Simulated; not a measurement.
Run report: RaSe, band-structure calculation (part 2 of 2)

RaSe (slab, 6 atoms in the cell); DFT PBE, scalar-relativistic, plane waves, PAW, no spin polarisation; cutoff 600 eV, 6×6×1 k-mesh, Gaussian smearing of 0.05 eV. It belongs to a series of runs on one base structure; here: bands of the relaxed slab.

### Output, continued
```
  k-point 1: bands = ["-61.5803", "-61.5796", "-61.5760", "-61.5760", "-61.5752", "-61.5752", "-61.5473", "-61.5465", "-61.5393", "-61.5386", "-61.1278", "-61.1212", "-61.1179", "-61.1179", "-61.1070", "-44.3152", "-44.3095", "-44.3095", "-44.3052", "-44.3023", "-43.9851", "-43.9844", "-43.9821", "-43.9814", "-43.9786", "-43.9779", "-43.9779", "-43.9779", "-43.9772", "-43.9772", "-27.5302", "-27.5294", "-27.1175", "-10.1740", "-9.8602", "-9.6844", "-9.4532", "-9.1865", "-9.1755", "-9.1265", "-9.0297", "-8.8708", "-8.7020", "-8.5451", "-8.3501", "0.0721", "0.2183", "0.6818", "0.6978", "0.7364", "0.7989", "0.9856", "1.0282", "1.0403", "3.9146", "3.9705", "4.3537", "4.5647", "5.0373", "5.2683", "5.2976", "5.5149", "5.8397", "5.8793", "6.4110", "6.5416", "6.5901", "6.7121", "6.9861", "7.0519", "7.3306", "7.5088"]
  k-point 2: bands = ["-61.5803", "-61.5796", "-61.5760", "-61.5760", "-61.5752", "-61.5752", "-61.5473", "-61.5465", "-61.5393", "-61.5386", "-61.1278", "-61.1212", "-61.1179", "-61.1179", "-61.1070", "-44.3152", "-44.3095", "-44.3095", "-44.3052", "-44.3023", "-43.9851", "-43.9844", "-43.9821", "-43.9814", "-43.9786", "-43.9779", "-43.9779", "-43.9779", "-43.9772", "-43.9772", "-27.5277", "-27.5270", "-27.1150", "-10.3599", "-10.1396", "-10.0213", "-9.4338", "-9.2007", "-9.1544", "-9.1499", "-8.9414", "-8.8492", "-8.3119", "-8.2229", "-8.1035", "-0.3902", "-0.2820", "0.0207", "0.3098", "0.4251", "0.6000", "0.6047", "0.6403", "0.9790", "4.6035", "4.8770", "5.0847", "5.3004", "5.5994", "5.7758", "5.9110", "6.0793", "6.4242", "6.5240", "6.6243", "6.8752", "6.9643", "7.1127", "7.1741", "7.3663", "7.7966", "8.1018"]
  k-point 9: bands = ["-61.5803", "-61.5796", "-61.5760", "-61.5760", "-61.5752", "-61.5752", "-61.5472", "-61.5465", "-61.5393", "-61.5386", "-61.1277", "-61.1212", "-61.1179", "-61.1179", "-61.1070", "-44.3152", "-44.3095", "-44.3095", "-44.3052", "-44.3023", "-43.9851", "-43.9844", "-43.9821", "-43.9814", "-43.9786", "-43.9779", "-43.9779", "-43.9779", "-43.9772", "-43.9772", "-27.5219", "-27.5212", "-27.1089", "-10.0137", "-9.5537", "-9.4201", "-9.4201", "-9.3988", "-9.3892", "-9.3892", "-9.1645", "-9.0801", "-9.0801", "-8.8737", "-8.4466", "0.3040", "0.6775", "0.6775", "0.6816", "0.9700", "0.9700", "1.0722", "1.0722", "1.2455", "3.7665", "3.7665", "4.9816", "4.9816", "5.5337", "6.2346", "6.4560", "6.5721", "6.5721", "6.8245", "7.0834", "7.2108", "7.5177", "7.6877", "7.8246", "7.8426", "7.8426", "8.1730"]
--- Löwdin populations: 6 sites ---
  site symbol       q [e]
     0     Ra     18.3880
     1     Se     17.3547
     2     Ra     18.4447
     3     Se     17.3155
     4     Ra     18.3880
     5     Se     17.3547
  spilling = 0.006986 (of n_electrons = 108.000000)
```

### File populations.tsv
```
# site	symbol	l	j	q
# orbitals = lowdin
# n_electrons = 108.000000
# spilling = 0.006986
0	Ra	0_6S	-	1.989642
0	Ra	0_7S	-	0.414755
0	Ra	1_6P	-	5.983587
0	Ra	2_5D	-	9.999994
1	Se	0_4S	-	1.906877
1	Se	1_4P	-	5.447906
1	Se	2_3D	-	9.999914
2	Ra	0_6S	-	1.984994
2	Ra	0_7S	-	0.479229
2	Ra	1_6P	-	5.980449
2	Ra	2_5D	-	9.999996
3	Se	0_4S	-	1.892570
3	Se	1_4P	-	5.423093
3	Se	2_3D	-	9.999873
4	Ra	0_6S	-	1.989642
4	Ra	0_7S	-	0.414747
4	Ra	1_6P	-	5.983587
4	Ra	2_5D	-	9.999994
5	Se	0_4S	-	1.906879
5	Se	1_4P	-	5.447891
5	Se	2_3D	-	9.999914
```

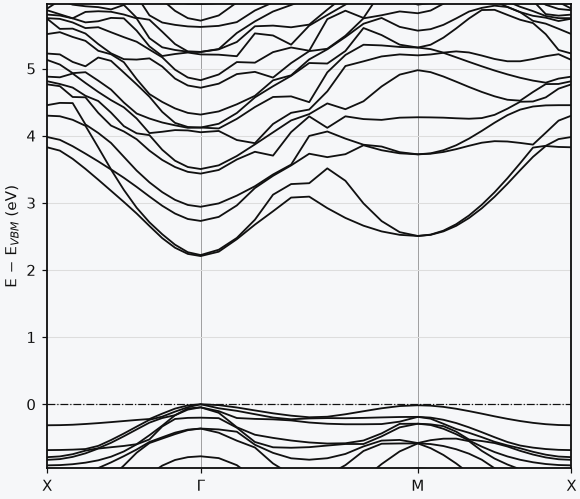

Band structure along X–Γ–M–X, with energies from the valence-band top. There is a gap of 2.21 eV on this path, direct, at Γ.

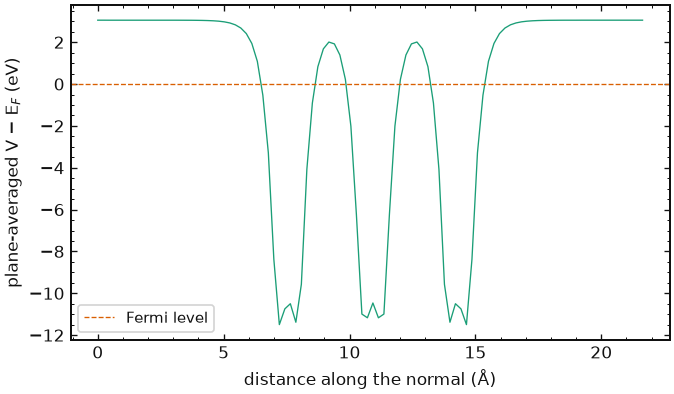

Plane average of the electrostatic potential energy of an electron across the cell, from the Fermi level. The vacuum level lies 3.05 eV above the Fermi level.

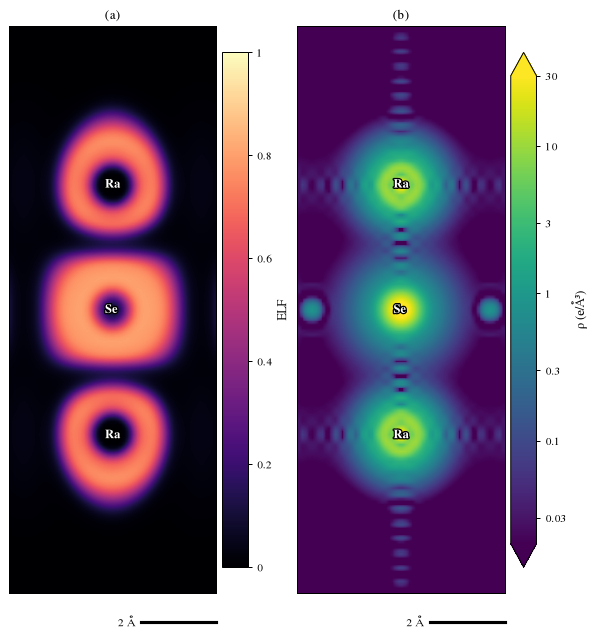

(a) electron localisation function; (b) valence pseudo-density on the (010) plane of the calculation cell, a cut from vacuum to vacuum. The plane passes through Ra and Se nuclei. Ra–Se (3.36 Å): ρ at the midpoint is about 0.14 e/Å³; the ELF peaks at about 0.80 in the valence shell of Se, 0.9 Å from its nucleus, and drops to about 0.15 between the two atoms (ionic bonding with no shared pair). The density dies away to nearly zero in the vacuum. The strong features right at Ra lie inside the PAW spheres (semicore, d or f shells) and say nothing about bonding. The plotted fields are those of the smooth pseudo-waves, so they aren't physical inside the PAW spheres.

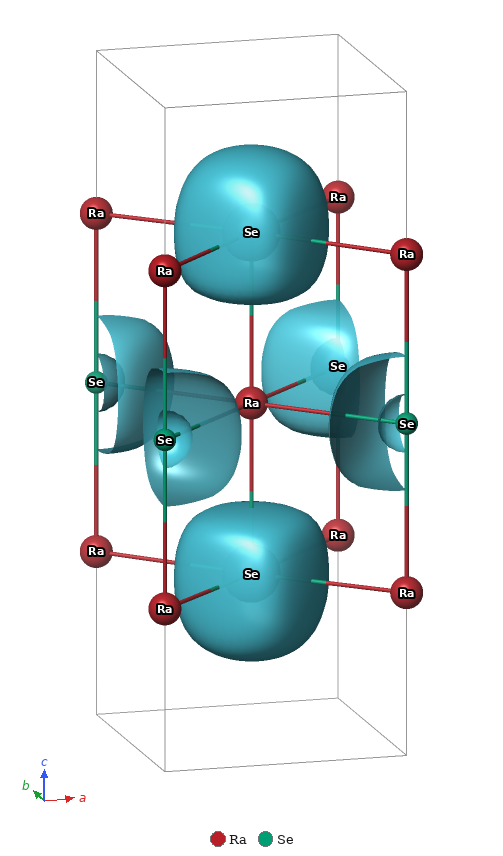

Isosurface of the electron localisation function at 0.65 (cyan), seen slightly off an axis. Core shells and regions of very low density are left out. Sticks mark near contacts. Counts are for one cell; the picture repeats the cell along the surface.

The run was set up as follows.

### Input
```yaml
crystal:
  lattice:
    - [4.8492244527, 0.0, 0.0]
    - [0.0, 4.8492244527, 0.0]
    - [0.0, 0.0, 21.857838988]
  atoms:
    - { symbol: Ra, position: [0.0, 0.0, 0.3463898279] }
    - { symbol: Se, position: [0.5, 0.5, 0.3448102259] }
    - { symbol: Ra, position: [0.5, 0.5, 0.4999975476] }
    - { symbol: Se, position: [0.0, 0.0, 0.5000026595] }
    - { symbol: Ra, position: [0.0, 0.0, 0.6536076083] }
    - { symbol: Se, position: [0.5, 0.5, 0.6551921307] }
basis:
  ecutwfc: 600
  ecutrho_ratio: 5
kpoints:
  mp_grid: { grid: [6, 6, 1] }
  band_path:
    path: [[0.5, 0, 0], [0, 0, 0], [0.5, 0.5, 0], [0.5, 0, 0]]
    npoints: 12
hamiltonian:
  xc: pbe
scf:
  occupations: { method: gaussian, width: 0.05 }
  n_extra_bands: 18
output:
  forces: true
  eigenvalues: true
  populations: true
  fatbands: true
  write_density: true
  write_potential: true
  elf: true
  volumetric_format: npy
efield:
  axis: 3
  dipole_correction: true
  ramp_width: 0.04
```

Launched with:
```bash
dft run input.yaml --threads 2 --pin off --max-ram 5632MiB --backend cpu --events-out ev --progress --plain --runs-dir out
```

### Key numbers

- outcome: converged
- electrons treated: 108
- free energy: −62492.6210 eV
- vacuum level above the Fermi level, top face: 3.05 eV
- vacuum level above the Fermi level, bottom face: 3.05 eV
- Fermi energy: 2.364 eV
- gap on the k-point mesh: 2.21 eV
- gap on the band path: 2.21 eV
- vacuum level above the Fermi level (upper face): 3.05 eV
- largest force (length of the vector): 0.006 eV/Å
- hardware: 2 threads of Arm Neoverse V1, 24 GiB of memory available, shared host
- wall time: 3.7 min (CPU time 7.3 min)
- peak memory: 2.6 GiB

The program warns: the exchange-correlation potential is rough where the density is thin. Spin–orbit coupling is left out, which matters for Ra.
